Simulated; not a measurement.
Input

```
crystal:
  periodic: [false, false, false]
  atoms:
    - {symbol: Si, position_ang: [-0.754241, 0.435123, -1.276977]}
    - {symbol: H, position_ang: [-0.282828, -0.975401, -0.372974]}
    - {symbol: Cl, position_ang: [0.300294, -0.349610, -2.841366]}
    - {symbol: Cl, position_ang: [-2.684715, -0.186867, -1.030175]}
    - {symbol: Cl, position_ang: [-1.025795, 2.393565, -1.898848]}
    - {symbol: Si, position_ang: [0.613393, -1.010094, 1.096896]}
    - {symbol: C, position_ang: [0.314281, 0.921261, 0.437098]}
    - {symbol: F, position_ang: [1.430845, -0.567551, 2.392837]}
    - {symbol: F, position_ang: [1.690593, -1.900225, 0.355089]}
    - {symbol: F, position_ang: [-0.602302, -1.778920, 1.755780]}
    - {symbol: H, position_ang: [-0.670546, 0.611919, 0.798929]}
    - {symbol: H, position_ang: [1.061894, 0.518604, -0.252642]}
    - {symbol: H, position_ang: [0.609227, 1.888196, 0.836353]}
basis:
  gaussian: {orbitals: def2-TZVPP}
hamiltonian: {xc: pbe0, dispersion: d4}
output: {orbitals: {seedname: orbitals}}
```

Run with:

```sh
dft run in.yaml --threads 2 --pin off --events-out ev --progress --plain --max-ram 32768MiB --backend cuda --devices 0, --max-vram 18GiB
```

A transition-state structure; geometry: PBE0-D4/def2-TZVP.

Level of theory: RKS PBE0-D4/def2-TZVPP.

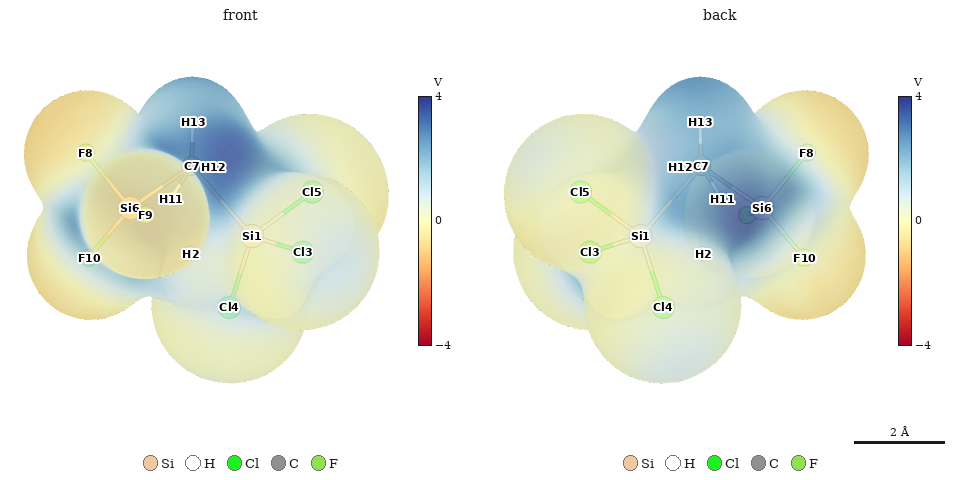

CH$_{3}$Cl$_{3}$F$_{3}$Si$_{2}$···H. The molecular electrostatic potential painted on the density surface at 0.004 e/bohr³, seen from the front and from behind; the colour scale runs from red (negative) to blue (positive).

Describe the electrostatic potential map.

The most negative region (about −0.8 V) lies over F8, the most positive (about +3.5 V) over H11 and H12. Cl3 shows a σ-hole: about +0.9 V at the tip opposite its bond, against about +0.2 V on its flanks. Cl4 shows a σ-hole: about +0.9 V at the tip opposite its bond, against about +0.2 V on its flanks. Cl5 shows a σ-hole: about +0.6 V at the tip opposite its bond, against about 0.0 V on its flanks.

Timing: a run of the PBE0-D4/def2-TZVPP calculation behind this (13 atoms in its input) took 14 s of wall time on one NVIDIA H100 GPU, with 2 threads of AMD EPYC 7R13. The host and GPU were shared, and the program was a development build.
